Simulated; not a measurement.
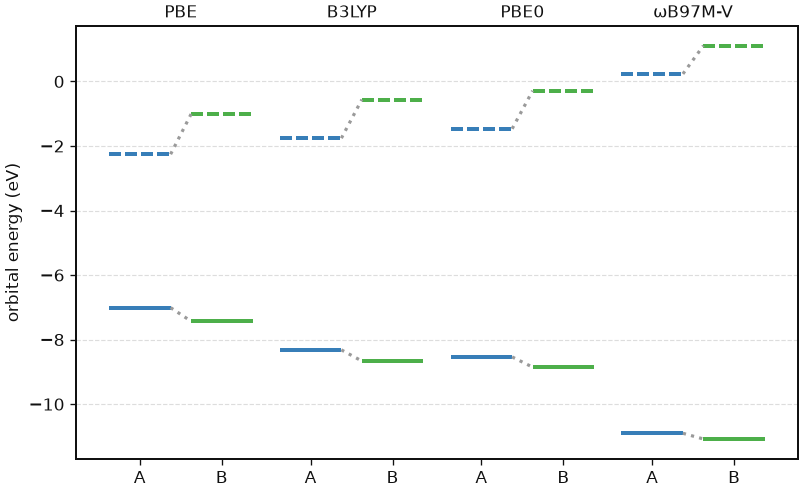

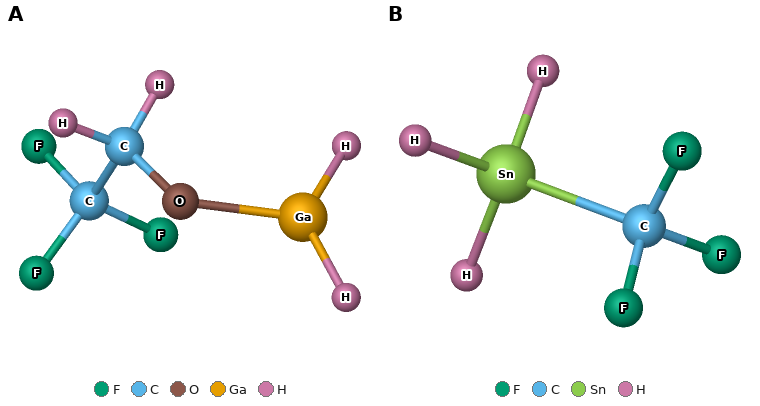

One change: A, C₂H₄F₃GaO (SMILES FC(F)(F)C[O][GaH2]), becomes B, CH₃F₃Sn (SMILES F[C](F)(F)[SnH3]). CH₄GaO (bound through C) on C is replaced by SnH₃. HOMO (solid) and LUMO (dashed) computed in def2-TZVPP at PBE0-D4/def2-TZVP geometries, both minima by their frequencies, gas phase. Empty levels above zero depend strongly on the basis.

### What does the change do to HOMO and LUMO?

PBE: the HOMO falls by 0.42 eV, the LUMO rises by 1.25 eV, and the separation goes from 4.75 to 6.42 eV. B3LYP: the HOMO falls by 0.35 eV, the LUMO rises by 1.20 eV, and the separation goes from 6.56 to 8.10 eV. PBE0: the HOMO falls by 0.32 eV, the LUMO rises by 1.18 eV, and the separation goes from 7.07 to 8.57 eV. ωB97M-V: the HOMO falls by 0.18 eV, the LUMO rises by 0.88 eV, and the separation goes from 11.14 to 12.19 eV.

### Do the functionals agree on the effect?

They agree on the direction for both levels; the HOMO shift lies between −0.42 and −0.18 eV and the LUMO shift between 0.88 and 1.25 eV, while the separations themselves differ by up to 6.4 eV between functionals.

Caveats: core potentials past krypton; spin-orbit coupling is left out, and with Sn it can shift these values; one conformer of each flexible molecule.
